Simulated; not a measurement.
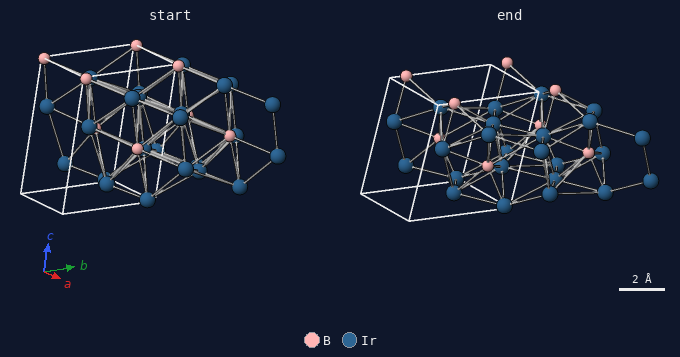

The structure of a crystal of BIr3 (built on the BiF3 (D0_3)_225 type) (coarse preliminary run) before (left) and after (right) a relaxation, at one scale.

Style: ball-and-stick. Shown: the cell of the calculation, reduced to other axes, repeated 2 × 2 × 1 with one cell outlined, slightly off an axis. Lengths and directions refer to the drawn axes.

Computed with an electronic-structure code, DFT PBE, scalar-relativistic, plane waves, PAW.

The input:
```yaml
crystal:
  lattice:
    - [-2.9650333232, 0.0442606457, -3.0250400478]
    - [-2.9550230912, -2.9783010007, 0.0342504137]
    - [-5.8801745596, 2.9141789642, 2.9308873153]
  atoms:
    - { symbol: B, position: [0.9767469146, 0.9843800034, 0.0111015757] }
    - { symbol: B, position: [0.5255905499, 0.5110460106, 0.4947928384] }
    - { symbol: Ir, position: [0.2472440227, 0.225337518, 0.250336867] }
    - { symbol: Ir, position: [0.6846297317, 0.7506801574, 0.7729673422] }
    - { symbol: Ir, position: [0.6212965479, 0.6099224533, 0.1314810044] }
    - { symbol: Ir, position: [0.1501787194, 0.1284307745, 0.621845368] }
    - { symbol: Ir, position: [0.9115393886, 0.8864436384, 0.3528609473] }
    - { symbol: Ir, position: [0.3827741251, 0.4037594445, 0.864614057] }
basis:
  ecutwfc: 420
kpoints:
  mp_grid: { grid: [6, 6, 6] }
hamiltonian:
  xc: pbe
scf:
  occupations: { method: gaussian, width: 0.1 }
output:
  forces: true
  stress: true
  eigenvalues: true
relax:
  adjacent_minimum: "off"
  f_tol: 0.015
  max_steps: 120
  cell: { stress_tol: 0.15 }
```

Run as
```bash
dft run input.yaml --threads 1 --pin off --max-ram 2560MiB --backend cpu --events-out ev --progress --plain --runs-dir out
```

Q: What changed between the two?

A: The run was cut off at its time limit before the relaxation converged, so the last structure is only a point on the way. The atom that moves furthest relative to the cell is Ir5 (0.73 Å roughly along [3 −2 0]). By element the largest moves are Ir 0.73 Å, B 0.65 Å. Cell: a 4.196 → 4.637 Å (+10.5 %), b 4.236 → 4.629 Å (+9.3 %), c 7.187 → 6.133 Å (−14.7 %), α 73.4° → 68.6°, β 73.0° → 74.7°, γ 61.3° → 59.7°. Volume −0.2 %. Some distances before and after: Ir5–Ir8 3.153 → 4.627 Å, Ir5–Ir6 4.219 → 2.809 Å, B1–Ir5 2.667 → 3.883 Å, B2–Ir7 2.660 → 3.801 Å. Bond angles that change, for instance: Ir5–B1–Ir8 76.6° → 114.1°, Ir6–B1–Ir7 169.2° → 133.3°, Ir5–B1–Ir8 172.6° → 137.1°. The space group stays P1 (No. 1). Over 10 accepted moves (11 points after the start) the energy falls by 7.455 eV per cell of the calculation. Largest force component: 6.5 eV/Å at the start, 0.072 eV/Å at the end. Pressure: 13.99 GPa at the start and 0.18 GPa at the end. The line search rejected the trial step at point 10 of the run.

Run time: the PBE cell relaxation behind this (8 atoms in its input) was stopped at its time limit after 14 min of wall time on one thread of Arm Neoverse V2, with a peak memory of 0.77 GiB. The host was shared, and the program was a development build.
